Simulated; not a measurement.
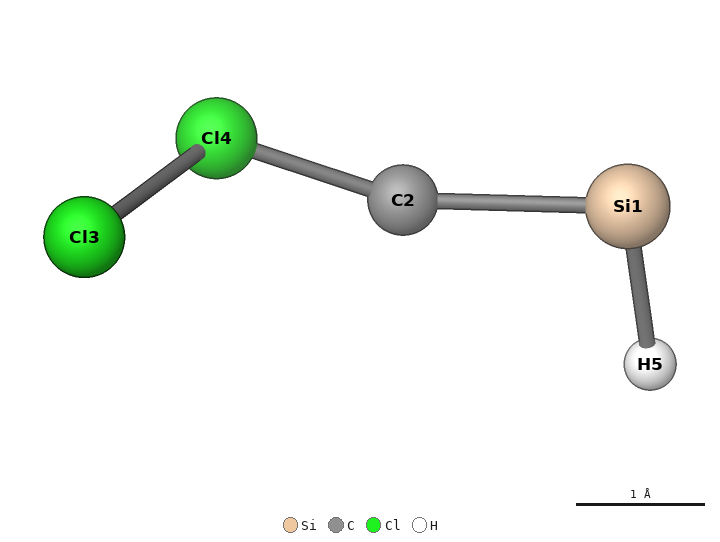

The view is orthographic, and the bar gives the scale. State: charge +1, singlet. The computed structure is the end point of a PBE-D4/def2-SVP optimisation. No frequency run is at hand to confirm it as a minimum.

Reconstruct the coordinates (Å) as seen: x to the right, y up, z towards the viewer, origin at the mean of the atomic positions.

```xyz
5
CHCl2Si
Si   1.82   0.18  -0.30
C    0.05   0.23  -0.35
Cl  -2.45  -0.06   1.86
Cl  -1.41   0.72  -0.05
H    2.00  -1.06  -1.16
```

Time and hardware: the calculation behind this (5 atoms in its input) took 20 s (wall time) on 2 threads of Arm Neoverse V2. The host was shared, and the program was a development build.
